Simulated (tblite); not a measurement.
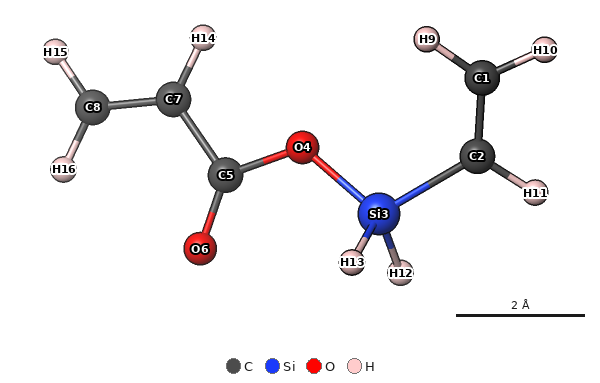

Figure 1. The input geometry (ball-and-stick view, seen at a tilt; atoms are numbered from 1 in the order of the input). Bond lengths as drawn: C–C 1.33 to 1.48 Å, C–H 1.08 to 1.10 Å, C–O 1.22 to 1.35 Å, C–Si 1.85 Å, H–Si 1.48 Å and O–Si 1.65 Å.

# Geometry relaxation, with input and output: C₅H₈O₂Si

The run: geometry relaxation of C₅H₈O₂Si, SMILES C=C[SiH2]OC(=O)C=C. Method and program: GFN2-xTB geometry optimisation, gas phase (tblite 0.8.0).

Input
```
{"job": {"xc": "GFN2-xTB", "basis": "xTB", "kind": "relax"}, "charge": 0, "multiplicity": 1}
C     -3.084100     0.811600     0.635600
C     -2.747900    -0.467400     0.491700
Si    -1.123400    -1.117400    -0.116700
O      0.113400    -0.073000     0.223600
C      1.389700    -0.346300    -0.106900
O      1.810200    -1.323200    -0.709800
C      2.228700     0.786300     0.353000
C      3.556300     0.796900     0.148800
H     -2.418800     1.628400     0.380700
H     -4.079800     1.081100     1.019000
H     -3.447900    -1.255600     0.768900
H     -0.898600    -2.430600     0.525900
H     -1.248900    -1.282200    -1.578300
H      1.737600     1.594000     0.873600
H      4.159900     1.626500     0.491700
H      4.046000    -0.020200    -0.364100
```

The first line tells a small driver script what to run in tblite; the rest is the geometry in Å.

Machine: 1 CPU thread, shared host.

Launched with:
```bash
OMP_NUM_THREADS=1 python <driver script> task.json out
```

Log
```
step      E/eV     max force
  0    -670.03269    1.990
  1    -670.10051    1.722
  2    -670.14397    0.347
  3    -670.15716    0.288
  4    -670.16466    0.355
  5    -670.17163    0.207
  6    -670.17701    0.128
  7    -670.17948    0.107
  8    -670.18168    0.115
  9    -670.18378    0.109
 10    -670.18592    0.118
 11    -670.18801    0.135
 12    -670.19028    0.154
 13    -670.19265    0.138
 14    -670.19491    0.145
 15    -670.19702    0.105
 16    -670.19911    0.112
 17    -670.20125    0.103
 18    -670.20301    0.101
 19    -670.20428    0.085
 20    -670.20548    0.089
 21    -670.20699    0.125
 22    -670.20855    0.126
 23    -670.20968    0.082
 24    -670.21036    0.072
 25    -670.21096    0.072
 26    -670.21167    0.079
 27    -670.21234    0.062
 28    -670.21277    0.055
 29    -670.21303    0.054
 30    -670.21326    0.041
 31    -670.21350    0.041
 32    -670.21371    0.031
 33    -670.21387    0.026
 34    -670.21402    0.036
 35    -670.21417    0.044
 36    -670.21435    0.043
 37    -670.21457    0.048
 38    -670.21483    0.045
 39    -670.21512    0.051
 40    -670.21545    0.054
 41    -670.21582    0.059
 42    -670.21626    0.068
 43    -670.21680    0.054
 44    -670.21743    0.057
 45    -670.21813    0.064
 46    -670.21898    0.082
 47    -670.22009    0.096
 48    -670.22139    0.083
 49    -670.22254    0.070
 50    -670.22330    0.054
 51    -670.22375    0.049
 52    -670.22408    0.065
 53    -670.22439    0.060
 54    -670.22481    0.047
 55    -670.22558    0.056
 56    -670.22596    0.053
 57    -670.22632    0.037
 58    -670.22650    0.034
 59    -670.22673    0.042
 60    -670.22699    0.061
 61    -670.22731    0.059
 62    -670.22758    0.035
 63    -670.22775    0.032
 64    -670.22786    0.023
 65    -670.22794    0.027
 66    -670.22803    0.025
 67    -670.22812    0.027
 68    -670.22822    0.028
 69    -670.22833    0.032
 70    -670.22845    0.023
 71    -670.22856    0.021
 72    -670.22864    0.024
 73    -670.22870    0.022
 74    -670.22877    0.019
 75    -670.22883    0.018
 76    -670.22888    0.018
 77    -670.22893    0.019
 78    -670.22902    0.022
 79    -670.22915    0.030
 80    -670.22935    0.033
 81    -670.22959    0.040
 82    -670.22980    0.036
 83    -670.23000    0.034
 84    -670.23020    0.033
 85    -670.23041    0.031
 86    -670.23058    0.029
 87    -670.23067    0.021
 88    -670.23073    0.032
 89    -670.23080    0.018
 90    -670.23093    0.022
 91    -670.23099    0.026
 92    -670.23107    0.020
 93    -670.23112    0.020
 94    -670.23118    0.016
 95    -670.23123    0.023
 96    -670.23129    0.019
 97    -670.23135    0.017
 98    -670.23140    0.019
 99    -670.23145    0.016
100    -670.23149    0.012
101    -670.23152    0.012
102    -670.23155    0.014
103    -670.23159    0.014
104    -670.23164    0.016
105    -670.23169    0.016
106    -670.23173    0.015
107    -670.23178    0.016
108    -670.23182    0.016
109    -670.23186    0.014
110    -670.23190    0.014
111    -670.23194    0.014
112    -670.23197    0.013
113    -670.23200    0.012
114    -670.23202    0.011
115    -670.23204    0.013
116    -670.23206    0.012
117    -670.23208    0.010
118    -670.23209    0.008
119    -670.23211    0.008
120    -670.23211    0.006
121    -670.23212    0.006
122    -670.23213    0.006
123    -670.23213    0.007
124    -670.23214    0.006
125    -670.23214    0.006
126    -670.23215    0.006
127    -670.23215    0.005
128    -670.23216    0.005
129    -670.23216    0.007
130    -670.23217    0.008
131    -670.23219    0.010
132    -670.23220    0.009
133    -670.23221    0.009
134    -670.23223    0.009
135    -670.23224    0.009
136    -670.23226    0.013
137    -670.23227    0.014
138    -670.23229    0.010
139    -670.23231    0.010
140    -670.23233    0.010
141    -670.23235    0.012
142    -670.23237    0.013
143    -670.23239    0.011
144    -670.23240    0.007
145    -670.23240    0.006
146    -670.23241    0.006
147    -670.23241    0.005
148    -670.23241    0.005
149    -670.23241    0.003
150    -670.23242    0.002
```

Trajectory as extended XYZ (Å, eV, eV/Å), 12 frames, from step=0 to step=150
```
16
Properties=species:S:1:pos:R:3:forces:R:3 step=0 energy=-670.03269
C    -3.0841    0.8116    0.6356   -0.6320  -0.2760   0.1980
C    -2.7479   -0.4674    0.4917   -0.2330   0.5700   0.4690
Si   -1.1234   -1.1174   -0.1167    0.1400  -0.9190  -0.5880
O     0.1134   -0.0730    0.2236    0.3300  -0.7900  -0.3680
C     1.3897   -0.3463   -0.1069    0.4990  -0.0710  -0.3870
O     1.8102   -1.3232   -0.7098   -1.1440   1.3030   0.9770
C     2.2287    0.7863    0.3530    1.2820  -0.2870  -0.2230
C     3.5563    0.7969    0.1488   -0.7740   0.1060   0.1680
H    -2.4188    1.6284    0.3807   -0.1410  -0.2360   0.0910
H    -4.0798    1.0811    1.0190    0.5820   0.0310  -0.2580
H    -3.4479   -1.2556    0.7689    0.0280   0.3630  -0.0900
H    -0.8986   -2.4306    0.5259    0.1220   0.2990  -0.0760
H    -1.2489   -1.2822   -1.5783    0.1820   0.0350   0.1580
H     1.7376    1.5940    0.8736   -0.1190  -0.0890  -0.0590
H     4.1599    1.6265    0.4917   -0.0130  -0.1790  -0.0970
H     4.0460   -0.0202   -0.3641   -0.1070   0.1410   0.0860
16
Properties=species:S:1:pos:R:3:forces:R:3 step=13 energy=-670.19265
C    -3.0680    0.8105    0.6459   -0.0640   0.0740  -0.0160
C    -2.7307   -0.4631    0.5137    0.0300  -0.0150   0.0710
Si   -1.1306   -1.1879   -0.1628    0.0460  -0.0280  -0.0180
O     0.0721   -0.0997    0.2125   -0.0110   0.1280   0.0510
C     1.3520   -0.3019   -0.0927   -0.0490  -0.0190   0.0130
O     1.7262   -1.2882   -0.6752    0.0280   0.0090  -0.0100
C     2.2283    0.7996    0.3634   -0.0120  -0.0200  -0.0340
C     3.5369    0.7971    0.1511   -0.0050  -0.0130   0.0010
H    -2.4008    1.6250    0.4067    0.0240  -0.1190  -0.0190
H    -4.0488    1.1021    0.9987    0.0840   0.0210   0.0280
H    -3.4721   -1.2048    0.7939    0.0520   0.0230  -0.0870
H    -0.8197   -2.4484    0.5065   -0.0010  -0.0150   0.0010
H    -1.1773   -1.3197   -1.6183   -0.0070  -0.0180  -0.0010
H     1.7303    1.6072    0.8768   -0.0470   0.0230   0.0250
H     4.1761    1.5968    0.4799   -0.0090   0.0790   0.0450
H     4.0185   -0.0157   -0.3633   -0.0600  -0.1090  -0.0510
16
Properties=species:S:1:pos:R:3:forces:R:3 step=27 energy=-670.21234
C    -2.9982    0.7999    0.6406    0.0220  -0.0160   0.0290
C    -2.7098   -0.4843    0.4992    0.0020  -0.0300  -0.0180
Si   -1.1127   -1.2082   -0.1728    0.0220   0.0050   0.0000
O     0.0157   -0.0450    0.2263    0.0140  -0.0350  -0.0090
C     1.2902   -0.2583   -0.0730    0.0250   0.0190  -0.0450
O     1.6548   -1.2507   -0.6555   -0.0070   0.0120   0.0170
C     2.1817    0.8300    0.3756    0.0230   0.0050   0.0250
C     3.4878    0.7848    0.1512   -0.0040   0.0010  -0.0070
H    -2.2874    1.5702    0.3954    0.0600   0.0120  -0.0110
H    -3.9472    1.1427    1.0204   -0.0600   0.0120   0.0100
H    -3.4641   -1.2154    0.7563   -0.0590   0.0080   0.0070
H    -0.7562   -2.4515    0.5054   -0.0090   0.0080   0.0090
H    -1.1355   -1.3549   -1.6259   -0.0020  -0.0070  -0.0080
H     1.6978    1.6434    0.8959    0.0150   0.0050  -0.0070
H     4.1616    1.5619    0.4713   -0.0340  -0.0040  -0.0010
H     3.9140   -0.0555   -0.3737   -0.0080   0.0050   0.0080
16
Properties=species:S:1:pos:R:3:forces:R:3 step=40 energy=-670.21545
C    -2.9757    0.7957    0.6516    0.0090   0.0090   0.0260
C    -2.7230   -0.4953    0.4954   -0.0010   0.0290  -0.0450
Si   -1.1204   -1.2205   -0.1690   -0.0020  -0.0020   0.0000
O     0.0089   -0.0525    0.2129    0.0120   0.0150   0.0130
C     1.2868   -0.2506   -0.0840    0.0080  -0.0100   0.0290
O     1.6650   -1.2386   -0.6642   -0.0130  -0.0090  -0.0150
C     2.1729    0.8393    0.3746   -0.0010   0.0100  -0.0160
C     3.4789    0.7912    0.1526    0.0060  -0.0010  -0.0020
H    -2.2302    1.5428    0.4278   -0.0170  -0.0230   0.0250
H    -3.9219    1.1681    1.0177    0.0210  -0.0230  -0.0180
H    -3.5050   -1.2102    0.7219    0.0300   0.0370  -0.0050
H    -0.7597   -2.4536    0.5224    0.0010  -0.0190   0.0200
H    -1.1354   -1.3799   -1.6207   -0.0200  -0.0130  -0.0120
H     1.6953    1.6567    0.8935   -0.0300  -0.0060  -0.0050
H     4.1521    1.5673    0.4734   -0.0080   0.0110   0.0120
H     3.9038   -0.0511   -0.3688    0.0030  -0.0040  -0.0080
16
Properties=species:S:1:pos:R:3:forces:R:3 step=54 energy=-670.22481
C    -2.8801    0.8123    0.7087   -0.0060  -0.0210   0.0230
C    -2.7229   -0.4748    0.4392    0.0070   0.0060  -0.0410
Si   -1.1321   -1.2820   -0.1460    0.0270  -0.0120  -0.0130
O     0.0032   -0.1095    0.1940   -0.0210  -0.0030  -0.0070
C     1.2823   -0.2648   -0.1241   -0.0230  -0.0060  -0.0130
O     1.6823   -1.2320   -0.7233    0.0290   0.0140   0.0160
C     2.1316    0.8538    0.3403   -0.0090  -0.0370  -0.0050
C     3.4450    0.8342    0.1599   -0.0170   0.0090   0.0020
H    -2.0533    1.5013    0.6529   -0.0070  -0.0040  -0.0050
H    -3.8297    1.2308    1.0030   -0.0230   0.0280   0.0300
H    -3.5820   -1.1302    0.5071    0.0090   0.0180   0.0030
H    -0.7898   -2.4839    0.6123   -0.0050   0.0190   0.0060
H    -1.1726   -1.5374   -1.5854    0.0350   0.0100   0.0190
H     1.6164    1.6618    0.8406    0.0150  -0.0410  -0.0170
H     4.0864    1.6274    0.5045    0.0000   0.0050  -0.0170
H     3.9077    0.0020   -0.3469   -0.0120   0.0130   0.0200
16
Properties=species:S:1:pos:R:3:forces:R:3 step=68 energy=-670.22822
C    -2.8520    0.8160    0.7415    0.0130   0.0020   0.0010
C    -2.7263   -0.4572    0.3980   -0.0100   0.0170  -0.0080
Si   -1.1376   -1.2976   -0.1503   -0.0170  -0.0030  -0.0010
O     0.0039   -0.1313    0.1739   -0.0120  -0.0100  -0.0130
C     1.2848   -0.2834   -0.1388   -0.0080   0.0100   0.0250
O     1.6990   -1.2477   -0.7317    0.0000  -0.0060   0.0130
C     2.1147    0.8466    0.3283    0.0110   0.0050  -0.0120
C     3.4291    0.8531    0.1596    0.0070   0.0040  -0.0040
H    -2.0036    1.4808    0.7409    0.0000  -0.0050   0.0050
H    -3.7939    1.2520    1.0390   -0.0040  -0.0120   0.0010
H    -3.6081   -1.0852    0.4114    0.0160  -0.0050  -0.0050
H    -0.8221   -2.4714    0.6618   -0.0030  -0.0060  -0.0030
H    -1.1397   -1.6009   -1.5794   -0.0030   0.0040   0.0050
H     1.5777    1.6464    0.8169    0.0180  -0.0010  -0.0030
H     4.0519    1.6634    0.4973   -0.0010   0.0110   0.0070
H     3.9146    0.0255   -0.3317   -0.0080  -0.0060  -0.0060
16
Properties=species:S:1:pos:R:3:forces:R:3 step=81 energy=-670.22959
C    -2.8432    0.8124    0.7600   -0.0220  -0.0010   0.0030
C    -2.7301   -0.4486    0.3720    0.0120  -0.0100   0.0170
Si   -1.1414   -1.2985   -0.1593   -0.0050  -0.0130  -0.0020
O     0.0002   -0.1291    0.1558    0.0000  -0.0160   0.0010
C     1.2880   -0.2923   -0.1223    0.0040  -0.0030   0.0040
O     1.7144   -1.2790   -0.6684   -0.0130   0.0080   0.0080
C     2.1128    0.8520    0.3201    0.0090  -0.0120   0.0330
C     3.4267    0.8637    0.1467    0.0140  -0.0050  -0.0020
H    -1.9902    1.4687    0.7947    0.0350  -0.0020   0.0020
H    -3.7840    1.2464    1.0604   -0.0370   0.0150   0.0010
H    -3.6195   -1.0660    0.3541    0.0170   0.0030  -0.0100
H    -0.8449   -2.4715    0.6634    0.0090   0.0240  -0.0100
H    -1.1363   -1.6166   -1.5847    0.0050   0.0060  -0.0070
H     1.5783    1.6543    0.8066   -0.0100   0.0080  -0.0190
H     4.0475    1.6799    0.4754   -0.0150   0.0050  -0.0080
H     3.9142    0.0333   -0.3376   -0.0030  -0.0060  -0.0080
16
Properties=species:S:1:pos:R:3:forces:R:3 step=95 energy=-670.23123
C    -2.8459    0.8071    0.7817    0.0090  -0.0210   0.0040
C    -2.7321   -0.4420    0.3554   -0.0060   0.0190   0.0000
Si   -1.1415   -1.2901   -0.1741   -0.0040  -0.0040   0.0090
O    -0.0008   -0.1217    0.1458   -0.0020   0.0020   0.0020
C     1.2928   -0.3092   -0.0842   -0.0020   0.0010   0.0050
O     1.7245   -1.3242   -0.5710   -0.0070   0.0020  -0.0040
C     2.1148    0.8494    0.3239   -0.0020   0.0010  -0.0030
C     3.4253    0.8686    0.1272   -0.0020   0.0000   0.0010
H    -1.9841    1.4490    0.8654   -0.0030   0.0000  -0.0070
H    -3.7914    1.2431    1.0681    0.0030  -0.0080   0.0000
H    -3.6253   -1.0503    0.2907    0.0030   0.0030  -0.0080
H    -0.8431   -2.4627    0.6451   -0.0030  -0.0080   0.0030
H    -1.1293   -1.6031   -1.6017    0.0050   0.0130   0.0060
H     1.5778    1.6643    0.7862   -0.0020   0.0010  -0.0070
H     4.0396    1.7032    0.4191    0.0060  -0.0090  -0.0060
H     3.9111    0.0276   -0.3409    0.0070   0.0070   0.0050
16
Properties=species:S:1:pos:R:3:forces:R:3 step=109 energy=-670.23186
C    -2.8455    0.7999    0.7954   -0.0010   0.0110  -0.0060
C    -2.7354   -0.4393    0.3415    0.0080  -0.0040  -0.0010
Si   -1.1396   -1.2883   -0.1693    0.0010  -0.0040  -0.0080
O    -0.0002   -0.1221    0.1676   -0.0080  -0.0110  -0.0030
C     1.2916   -0.3149   -0.0676   -0.0060   0.0060  -0.0010
O     1.7174   -1.3383   -0.5419    0.0060   0.0050  -0.0010
C     2.1155    0.8508    0.3142   -0.0050   0.0060  -0.0030
C     3.4259    0.8698    0.1175   -0.0030  -0.0050   0.0030
H    -1.9797    1.4320    0.9053    0.0000   0.0000   0.0110
H    -3.7920    1.2389    1.0734   -0.0030  -0.0040  -0.0020
H    -3.6317   -1.0376    0.2425   -0.0040  -0.0040   0.0050
H    -0.8530   -2.4693    0.6426   -0.0050   0.0050  -0.0020
H    -1.1106   -1.5831   -1.6005    0.0050   0.0000   0.0060
H     1.5766    1.6758    0.7555   -0.0010   0.0070   0.0050
H     4.0364    1.7131    0.3915    0.0090  -0.0030  -0.0060
H     3.9167    0.0214   -0.3308    0.0050  -0.0050   0.0020
16
Properties=species:S:1:pos:R:3:forces:R:3 step=122 energy=-670.23213
C    -2.8471    0.7970    0.7998   -0.0020  -0.0030   0.0000
C    -2.7355   -0.4391    0.3375   -0.0020  -0.0010   0.0010
Si   -1.1384   -1.2884   -0.1687   -0.0040   0.0010   0.0010
O    -0.0004   -0.1237    0.1774    0.0010   0.0010  -0.0010
C     1.2911   -0.3120   -0.0624    0.0010  -0.0010   0.0000
O     1.7189   -1.3354   -0.5352   -0.0010   0.0030   0.0000
C     2.1151    0.8570    0.3100    0.0000   0.0010  -0.0020
C     3.4260    0.8677    0.1148    0.0010  -0.0020   0.0010
H    -1.9814    1.4263    0.9255    0.0000   0.0010   0.0000
H    -3.7958    1.2345    1.0723   -0.0010   0.0000   0.0020
H    -3.6331   -1.0344    0.2289    0.0050   0.0000  -0.0040
H    -0.8623   -2.4736    0.6403    0.0030   0.0040   0.0000
H    -1.0975   -1.5770   -1.6005   -0.0020  -0.0020   0.0000
H     1.5782    1.6884    0.7422    0.0010   0.0000  -0.0010
H     4.0422    1.7106    0.3777   -0.0020  -0.0040  -0.0010
H     3.9124    0.0109   -0.3227    0.0010   0.0000   0.0020
16
Properties=species:S:1:pos:R:3:forces:R:3 step=136 energy=-670.23226
C    -2.8553    0.7929    0.8068    0.0050   0.0020  -0.0010
C    -2.7378   -0.4379    0.3321    0.0020   0.0020   0.0060
Si   -1.1373   -1.2835   -0.1690    0.0070   0.0050  -0.0010
O     0.0003   -0.1168    0.1744   -0.0030   0.0050   0.0000
C     1.2920   -0.3086   -0.0618   -0.0070   0.0060  -0.0090
O     1.7178   -1.3344   -0.5312    0.0040  -0.0010   0.0050
C     2.1189    0.8602    0.3057   -0.0020  -0.0050  -0.0060
C     3.4305    0.8628    0.1150   -0.0040  -0.0020   0.0020
H    -1.9917    1.4234    0.9429   -0.0060  -0.0030   0.0030
H    -3.8068    1.2250    1.0788    0.0050  -0.0010  -0.0030
H    -3.6333   -1.0338    0.2114   -0.0020  -0.0050  -0.0010
H    -0.8559   -2.4642    0.6446   -0.0030   0.0000   0.0020
H    -1.0972   -1.5785   -1.5996    0.0020   0.0010   0.0020
H     1.5838    1.6981    0.7277    0.0020  -0.0040  -0.0020
H     4.0501    1.7051    0.3706    0.0010   0.0020   0.0050
H     3.9145   -0.0009   -0.3114    0.0000  -0.0020  -0.0020
16
Properties=species:S:1:pos:R:3:forces:R:3 step=150 energy=-670.23242
C    -2.8633    0.7865    0.8144    0.0000   0.0010   0.0020
C    -2.7395   -0.4395    0.3292    0.0000   0.0000   0.0000
Si   -1.1337   -1.2767   -0.1685   -0.0010   0.0000   0.0000
O    -0.0022   -0.1008    0.1647    0.0000   0.0000  -0.0010
C     1.2887   -0.2998   -0.0688    0.0010   0.0000   0.0010
O     1.7099   -1.3315   -0.5297    0.0000   0.0000   0.0000
C     2.1219    0.8651    0.2949    0.0000   0.0010   0.0000
C     3.4353    0.8545    0.1174    0.0000  -0.0010   0.0020
H    -2.0026    1.4175    0.9637    0.0000   0.0000  -0.0010
H    -3.8177    1.2139    1.0830    0.0000   0.0000  -0.0010
H    -3.6323   -1.0369    0.1964    0.0000   0.0000   0.0010
H    -0.8458   -2.4495    0.6541    0.0000  -0.0010  -0.0010
H    -1.0926   -1.5799   -1.5972    0.0000  -0.0010   0.0000
H     1.5908    1.7100    0.7073   -0.0010   0.0000  -0.0020
H     4.0601    1.6925    0.3752   -0.0010  -0.0010  -0.0010
H     3.9153   -0.0163   -0.2992    0.0010   0.0010   0.0000
```

Summary

| quantity | value |
| --- | --- |
| outcome | converged |
| total energy | −670.2324 eV |
| wall time | 1.6 s |
| peak memory | 0.18 GiB |

Hardware: one thread of Arm Neoverse N1. The machine was shared with other jobs.
